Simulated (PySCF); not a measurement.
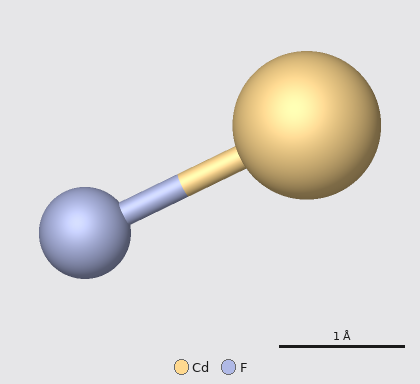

A diatomic species, drawn at its PBE0/3-21G (UKS) bond length. The species is neutral and a spin doublet. Singly occupied orbitals: σ↑. Program: PySCF 2.14.0; non-relativistic.

Give the equilibrium distance, the harmonic wavenumber and the dissociation energy to ground-configuration atoms with BLYP/3-21G (UKS); CCSD(T)/3-21G (UHF); CCSD/3-21G (UHF); HF/3-21G (UHF); PBE/3-21G (UKS); PBE0/3-21G (UKS); SCS-MP2/3-21G (UHF); TPSSh/3-21G (UKS); r2SCAN/3-21G (UKS); wB97X/3-21G (UKS).

The species is CdF.

```json
{"level": "BLYP/3-21G (UKS)", "r_e (Å)": "2.024", "ω_e (cm⁻¹)": "513", "D_e (eV)": "2.83"}
{"level": "CCSD(T)/3-21G (UHF)", "r_e (Å)": "1.997", "ω_e (cm⁻¹)": "573", "D_e (eV)": "2.07"}
{"level": "CCSD/3-21G (UHF)", "r_e (Å)": "1.993", "ω_e (cm⁻¹)": "581", "D_e (eV)": "1.99"}
{"level": "HF/3-21G (UHF)", "r_e (Å)": "1.982", "ω_e (cm⁻¹)": "599", "D_e (eV)": "1.42"}
{"level": "PBE/3-21G (UKS)", "r_e (Å)": "2.011", "ω_e (cm⁻¹)": "529", "D_e (eV)": "3.02"}
{"level": "PBE0/3-21G (UKS)", "r_e (Å)": "1.990", "ω_e (cm⁻¹)": "560", "D_e (eV)": "2.63"}
{"level": "SCS-MP2/3-21G (UHF)", "r_e (Å)": "1.991", "ω_e (cm⁻¹)": "585", "D_e (eV)": "2.23"}
{"level": "TPSSh/3-21G (UKS)", "r_e (Å)": "1.997", "ω_e (cm⁻¹)": "551", "D_e (eV)": "2.85"}
{"level": "r2SCAN/3-21G (UKS)", "r_e (Å)": "1.993", "ω_e (cm⁻¹)": "561", "D_e (eV)": "3.00"}
{"level": "wB97X/3-21G (UKS)", "r_e (Å)": "1.987", "ω_e (cm⁻¹)": "571", "D_e (eV)": "2.37"}
```
